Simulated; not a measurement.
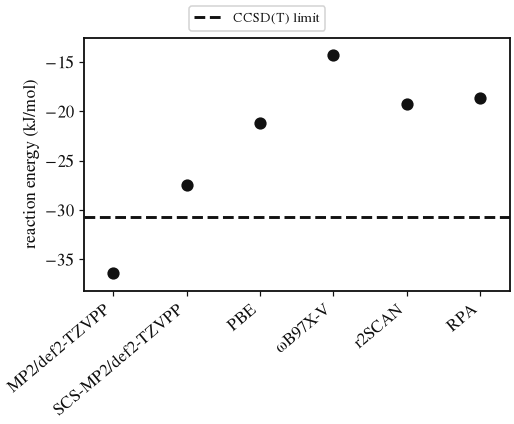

Electronic reaction energy of CH₂BFO (FC1BO1) + H₂S (S) → CH₃BOS (SC1BO1) + HF (F) (SMILES in brackets) at several levels (functionals in def2-TZVPP unless a basis is named), isolated molecules at PBE0-D4 triple-zeta geometries, minima by their frequencies, no zero-point or thermal terms. The line is frozen-core CCSD(T) at the basis limit (MP2 extrapolated from triple and quadruple zeta, plus CCSD(T) less MP2 in a smaller set). RPA holds a correlation term that converges slowly with the basis, so part of the distance to the limit is basis error. No dispersion term is added to PBE and r2SCAN. The distance of MP2/def2-TZVPP and SCS-MP2/def2-TZVPP to the limit includes basis error. The limit lies 6.3 kJ/mol from CCSD(T)/def2-TZVPP, so the line itself is uncertain by a part of that.

**What do zero-point energy and temperature add?**

Zero-point change 2.8 kJ/mol; at 298.15 K and 1 bar the CCSD(T) limit plus thermal terms gives an enthalpy of reaction of −26.8 and a free energy of −23.5 kJ/mol (harmonic PBE0-D4 modes, ideal gas).

**What range do the values span, the line included?**

From −36.4 kJ/mol (MP2/def2-TZVPP) to −14.3 kJ/mol (ωB97X-V).
